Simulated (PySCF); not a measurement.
# C4H11ClO3Si (chloromethyltrimethoxysilane): what the fields show

Input file:

```
{"job": {"kind": "sp", "xc": "wB97X", "basis": "ma-def2-SVP", "d3": "d3bj", "grid": 2}, "charge": 0, "multiplicity": 1}
C     -2.080306    -0.891073    -1.584051
O     -1.323945    -1.148861    -0.426843
Si     0.052284    -0.363620     0.026548
C      0.706257    -1.399110     1.445768
Cl     2.174976    -0.645309     2.152469
O     -0.209138     1.202609     0.488746
C     -0.823115     1.625424     1.678325
O      1.061626    -0.294521    -1.267995
C      2.129938     0.595906    -1.482803
H     -2.535680     0.113645    -1.553294
H     -2.886768    -1.636320    -1.644030
H     -1.460471    -0.967560    -2.492668
H      0.979463    -2.405591     1.099900
H     -0.035072    -1.507579     2.250376
H     -0.932207     2.719379     1.644859
H     -0.211128     1.368122     2.560404
H     -1.827707     1.183718     1.802315
H      3.028426     0.274426    -0.930795
H      1.869858     1.619227    -1.167192
H      2.362822     0.603492    -2.557823
```

Launched as:

```sh
OMP_NUM_THREADS=1 python redox_run.py task.json out
```

Geometry: PBE0-D3(BJ)/ma-def2-SVP.

Theory: DFT single point, gas phase, functional wB97X in PySCF 2.14.0, density-fitted response routines.

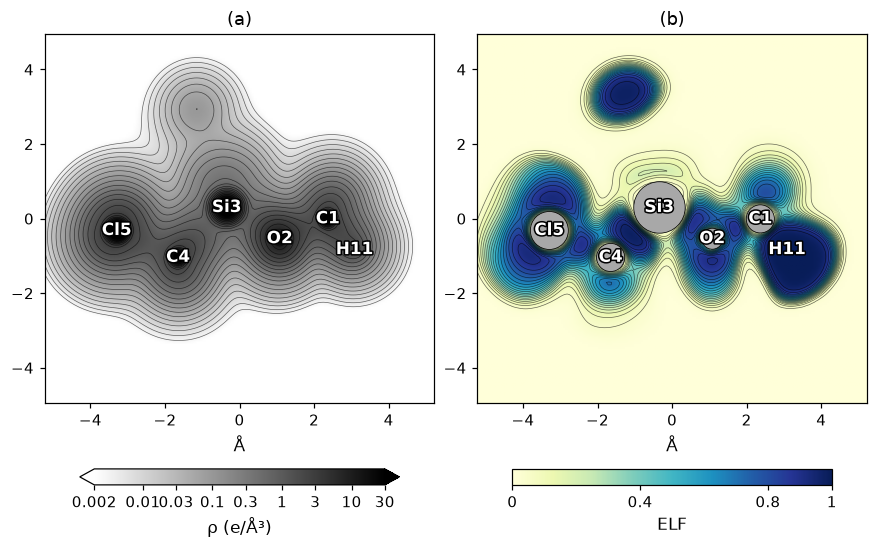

Figure 1. (a) total electron density; (b) ELF on the plane of atoms Si3, C4 and Cl5. Grey discs cover the atomic cores in the ELF map.

### What do the fields say about this system?

The section cuts through C, O, Si, Cl and H sites.
C–O (1.41 Å): the density is about 2 e/Å³ at the midpoint, with its minimum of 1.7 e/Å³ about 0.5 Å from C; the ELF peaks at about 0.90 between the atoms; a shared but strongly polarised pair.
Si–O (1.65 Å): the density is about 1.1 e/Å³ at the midpoint; the ELF peaks at about 0.90 between the atoms; a shared but strongly polarised pair.
C–Cl (1.80 Å): ρ is about 1.3 e/Å³ halfway; the ELF peaks at about 0.90 between the atoms (localised, covalent bonding).
C–Si (1.87 Å): the density is about 1 e/Å³ at the midpoint; the ELF peaks at about 1 between the atoms; localised, covalent bonding.
C–H (1.10 Å): the density is about 2 e/Å³ at the midpoint; the ELF climbs to about 1 towards the hydrogen, as it does in any bond to H: an ordinary covalent bond to hydrogen.
The ELF also peaks beside O2 and Cl5, away from the bonds: lone-pair regions.

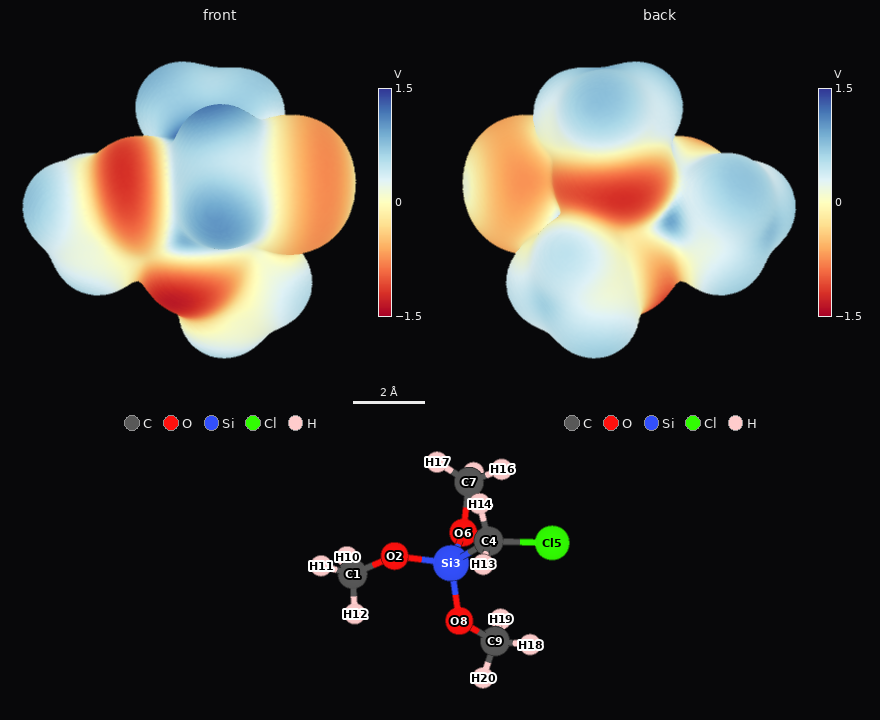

Figure 2. The electrostatic potential painted on the density surface at 0.002 e/bohr³, seen from the front and from behind; the colour scale runs from red (negative) to blue (positive). The bare structure is drawn below in the same view.

### Which sites attract a positive test charge, and which a negative one?

A positive charge is drawn to the negative regions and a negative charge to the positive ones. The most negative region (about −1.3 V) lies over O8, the most positive (about +1.1 V) over Si3, C7 and H14. Cl5 shows a σ-hole: about +0.1 V at the tip opposite its bond, against about −0.4 V on its flanks. O8 is a likely acceptor of a hydrogen bond.

### How polar is the molecule by this calculation?

Its dipole moment is 1.57 D.

Run time: the PySCF run behind this (20 atoms in its input) needed 25 s (wall time) on one thread of Intel Xeon 6975P-C, with a peak memory of 1.1 GiB. The host was shared with other jobs, which can slow a run.
